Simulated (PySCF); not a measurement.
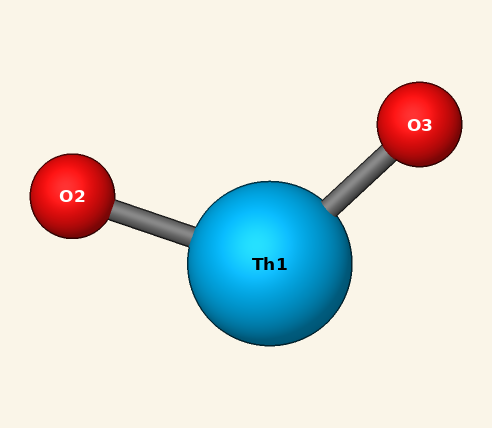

The questions are on atomic polar tensor charges. Charge 0, singlet. Computed geometry: PBE/RSC97/def2-TZVP with core potentials optimisation. Level of theory: RKS-based PBE, Th Stuttgart RSC 1997 with ECP60, O def2-TZVP; scalar-relativistic core potentials; density fitting (PySCF 2.14.0).

Give the atomic polar tensor charges atom by atom.

```tsv
atom	value (e)
Th1	1.99
O2	−0.99
O3	−0.99
```

The search tried a few shapes and spins; others may lie lower.

The PySCF run behind this (3 atoms in its input) needed 54 s of wall time on 4 threads of Arm Neoverse V2. The host was shared, so the time is rough.
